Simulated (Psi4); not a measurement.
# B3LYP/aug-pcseg-3 (density fitting, sweep point 4) run of HNC (hydrogen isocyanide)

What is the vertical electron affinity of HNC (hydrogen isocyanide) at B3LYP/aug-pcseg-3 (density fitting, sweep point 4)? 

The results are computed with Psi4 1.11.

### Step 1. Starting point

HNC: 3 atoms, total charge 0, spin state singlet. SMILES: `[C-]#[NH+]`. Geometry: relaxed at PBE0-D4/def2-TZVP.

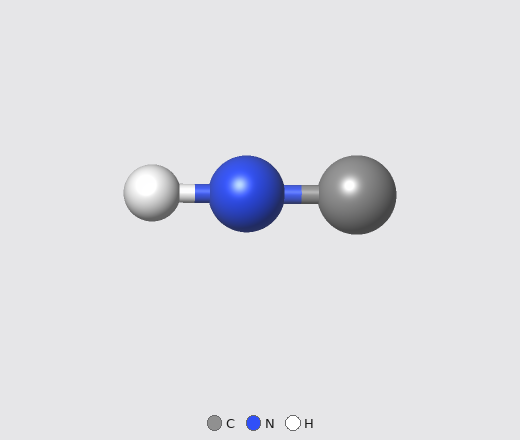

The structure, seen from a chosen angle (carbon grey, nitrogen blue, hydrogen white).

### Step 2. The energy at B3LYP/aug-pcseg-3 (density fitting, sweep point 4)

input.dat reads:

```
memory 1.6 GB

molecule molecule1 {
  0 1
  C     -1.17818755     1.66961083    -0.45644445
  N      0.05935630    -0.08328023     0.02305466
  H      1.11883125    -1.58633060     0.43338979
  units au
  symmetry c1
}

set {
  basis                aug-pcseg-3
  reference            rks
  puream               true
  scf_type             df
  dft_radial_points    99
  dft_spherical_points 590
}

energy("b3lyp")
print_variables()
```

Launch:

```bash
$ psi4 -i input.dat -o output.dat -n 1
```

output.dat, cut to the lines that bear on the results:

```text
[...]
  Running in c1 symmetry.
[...]
  Nuclear repulsion =   24.287414512054756
[...]
  Multiplicity = 1
[...]
  Nalpha       = 7
  Nbeta        = 7
[...]
    Number of basis functions: 219
[...]
   @DF-RKS iter   1:   -93.27884124832514   -4.01348e-01   2.97503e-03 ADIIS/DIIS
[...]
   @DF-RKS iter   7:   -93.44885838916917   -2.54135e-08   1.21537e-07 DIIS
[...]
    Orbital Energies [Eh]
    ---------------------
    Doubly Occupied:
       1A    -14.365082     2A    -10.234557     3A     -0.960745
       4A     -0.677667     5A     -0.391424     6A     -0.391424
       7A     -0.329568
[...]
  @DF-RKS Final Energy:   -93.44885838916917
   => Energetics <=
    Nuclear Repulsion Energy =             24.2874145120547560
    One-Electron Energy =                -173.4319035845562098
    Two-Electron Energy =                  65.8925071640894799
    DFT Exchange-Correlation Energy =     -10.1968764807572114
    Empirical Dispersion Energy =           0.0000000000000000
    VV10 Nonlocal Energy =                  0.0000000000000000
    Total Energy =                        -93.4488583891691746
[...]
 Multipole Moments:
 ------------------------------------------------------------------------------------
     Multipole            Electronic (a.u.)      Nuclear  (a.u.)        Total (a.u.)
 ------------------------------------------------------------------------------------
 L = 1.  Multiply by 2.5417464519 to convert [e a0] to [Debye]
 Dipole X            :         -0.1067764            0.8312849            0.7245085
 Dipole Y            :          0.1419955           -1.1052905           -0.9632951
 Dipole Z            :          0.0000000           -0.0000000           -0.0000000
 Magnitude           :                                                    1.2053423
[...]
```

Run time: 23 s. Hardware: 1 thread of Intel Xeon at 2.70GHz, shared host; peak memory 1.3 GiB.

### Step 3. The doublet anion at the same level

calc.inp reads:

```
memory 1.6 GB

molecule molecule1 {
  -1 2
  C     -1.17818755     1.66961083    -0.45644445
  N      0.05935630    -0.08328023     0.02305466
  H      1.11883125    -1.58633060     0.43338979
  units au
  symmetry c1
}

set globals {
  basis aug-pcseg-3
  reference uks
  puream true
  scf_type df
  dft_radial_points 99
  dft_spherical_points 590
  maxiter 100
}

e_tot, wfn = energy('b3lyp', return_wfn=True)
```

Launch:

```bash
$ psi4 calc.inp calc.out -n 1
```

calc.out, cut to the lines that bear on the results:

```text
[...]
  Running in c1 symmetry.
[...]
  Nuclear repulsion =   24.287414512054756
[...]
  Multiplicity = 2
[...]
  Nalpha       = 8
  Nbeta        = 7
[...]
    Number of basis functions: 219
[...]
   @DF-UKS iter   1:   -92.92628235934399   -4.87893e-02   4.19560e-03 DIIS/ADIIS
[...]
   @DF-UKS iter  11:   -93.44862727497920   -3.52435e-07   3.58300e-07 DIIS
[...]
   @S^2 Observed:                7.500149076E-01
[...]
    Orbital Energies [Eh]
    ---------------------
    Alpha Occupied:
       1A    -14.255031     2A    -10.125031     3A     -0.849933
       4A     -0.562724     5A     -0.281313     6A     -0.281309
       7A     -0.226796     8A      0.024237
    Alpha Virtual:
       9A      0.069163    10A      0.069164    11A      0.072966
      12A      0.090000    13A      0.091479    14A      0.091481
      15A      0.109394    16A      0.109395    17A      0.122125
      18A      0.157420    19A      0.186455    20A      0.190648
      21A      0.190648    22A      0.200710    23A      0.200712
      24A      0.208686    25A      0.209720    26A      0.209723
[...]
  @DF-UKS Final Energy:   -93.44862727497920
   => Energetics <=
    Nuclear Repulsion Energy =             24.2874145120547560
    One-Electron Energy =                -174.9567771553535351
    Two-Electron Energy =                  67.4696931820407002
    DFT Exchange-Correlation Energy =     -10.2489578137211357
    Empirical Dispersion Energy =           0.0000000000000000
    VV10 Nonlocal Energy =                  0.0000000000000000
    Total Energy =                        -93.4486272749792022
[...]
 Multipole Moments:
 ------------------------------------------------------------------------------------
     Multipole            Electronic (a.u.)      Nuclear  (a.u.)        Total (a.u.)
 ------------------------------------------------------------------------------------
 L = 1.  Multiply by 2.5417464519 to convert [e a0] to [Debye]
 Dipole X            :         -3.3660618            0.8312849           -2.5347768
 Dipole Y            :          4.4811234           -1.1052905            3.3758329
 Dipole Z            :          0.0000000           -0.0000000            0.0000000
 Magnitude           :                                                    4.2215330
[...]
```

Wall time 55 s (1 thread of Intel Xeon at 2.70GHz, shared host); peak memory 1.3 GiB.

### Step 4. Results

At B3LYP/aug-pcseg-3 (density fitting, sweep point 4):

| quantity | value |
| --- | --- |
| singlet HNC: total energy | -93.44886 Eh |
| singlet HNC: dipole moment | 3.06 D |
| singlet HNC: HOMO energy | -8.97 eV |
| singlet HNC: LUMO energy | -0.50 eV |
| singlet HNC: HOMO–LUMO gap | 8.47 eV |
| doublet anion: total energy | -93.44863 Eh |
| doublet anion: HOMO energy (highest over α and β) | 0.66 eV |
| doublet anion: LUMO energy (lowest over α and β) | 1.58 eV |
| doublet anion: ⟨S²⟩ | 0.750 |
| vertical electron affinity (to the doublet anion) | -0.006 eV |

In words: The anion lies 0.01 eV (0.6 kJ/mol) above the neutral: the electron isn't bound at this level, and such a value depends on the basis. The HOMO (doublet anion) lies at positive energy, 0.66 eV; only total energies tell whether the electron is bound.
